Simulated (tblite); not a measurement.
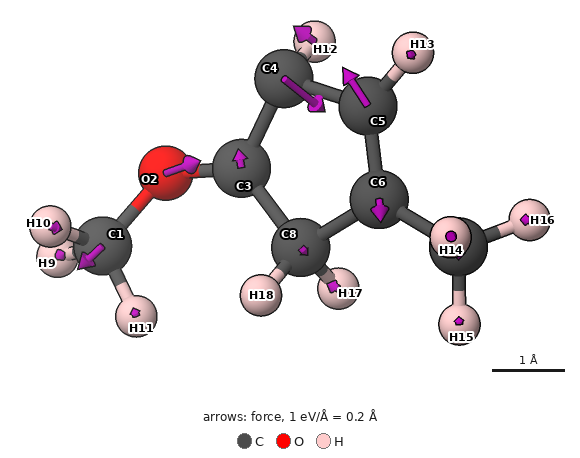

Starting geometry of C7H10O (charge +1, multiplicity 2) with the computed forces as purple arrows. The picture is a ball-and-stick view, seen at a tilt.

Level of theory: GFN2-xTB geometry optimisation, gas phase in tblite. 

What follows when this structure is relaxed?

Answer. It isn't relaxed: the largest force vector, on a C atom, is 4.75 eV/Å. The final displacements have little in common with the starting forces (cosine between the two patterns 0.29). The energy falls by 2.252 eV in 120 geometry steps. An H atom moves most after the best rigid fit: 0.96 Å. Largest moves by element: H 0.96 Å, C 0.36 Å, O 0.31 Å. Near-neighbour distances that change, for instance: C–C 1.488 → 1.403 Å, C–O 1.357 → 1.291 Å, C–C 1.324 → 1.387 Å, C–H 1.122 → 1.074 Å. Among the angles between lasting bonds that change: C–C–H 104.8° → 126.3°, C–C–H 105.6° → 124.6°, C–C–H 105.4° → 111.4°. Among other motions, torsion angles change about C–O by about 40°.

The GFN2-xTB geometry optimisation behind this (18 atoms in its input) took 0.64 s (wall time) on one thread of Arm Neoverse V2, with a peak memory of 0.18 GiB. The host was shared with other jobs.
